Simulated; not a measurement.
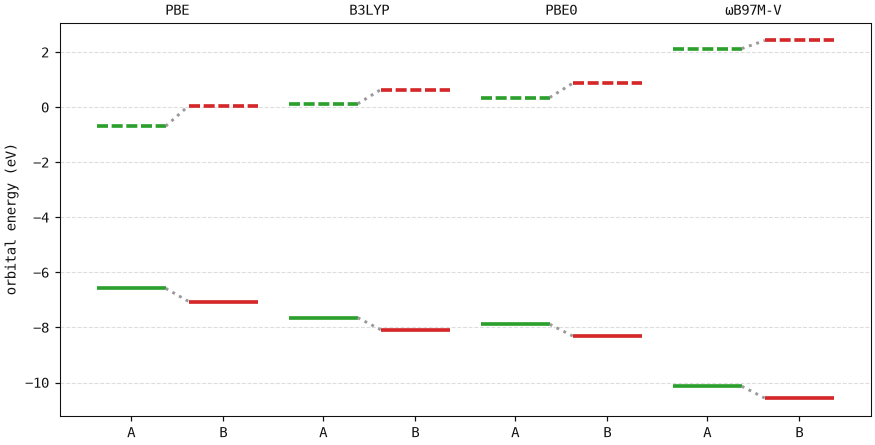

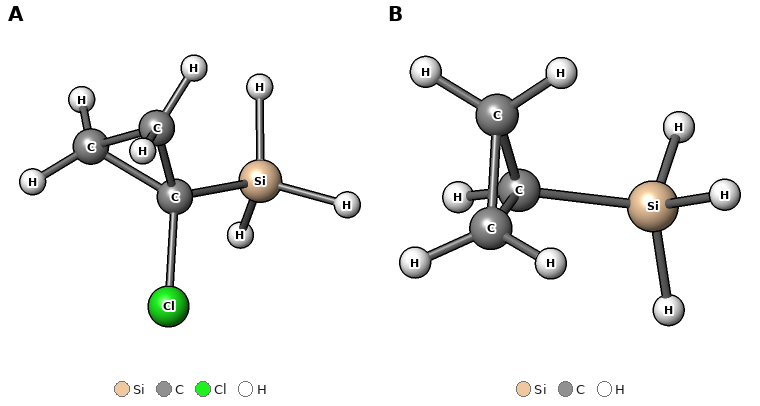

One change: A, C₃H₇ClSi (SMILES [SiH3]C1(Cl)CC1), becomes B, C₃H₈Si (SMILES [SiH3]C1CC1). Cl on C is replaced by H. HOMO (solid) and LUMO (dashed) computed in def2-TZVPP at PBE0-D4/def2-TZVP geometries, both minima by their frequencies, gas phase. Empty levels above zero depend strongly on the basis.

### What does the change do to HOMO and LUMO?

PBE: the HOMO falls by 0.48 eV, the LUMO rises by 0.74 eV, and the separation goes from 5.89 to 7.11 eV. B3LYP: the HOMO falls by 0.44 eV, the LUMO rises by 0.51 eV, and the separation goes from 7.77 to 8.72 eV. PBE0: the HOMO falls by 0.43 eV, the LUMO rises by 0.52 eV, and the separation goes from 8.24 to 9.18 eV. ωB97M-V: the HOMO falls by 0.43 eV, the LUMO rises by 0.30 eV, and the separation goes from 12.26 to 12.99 eV.

### Do the functionals agree on the effect?

They agree on the direction for both levels; the HOMO shift lies between −0.48 and −0.43 eV and the LUMO shift between 0.30 and 0.74 eV, while the separations themselves differ by up to 6.4 eV between functionals.
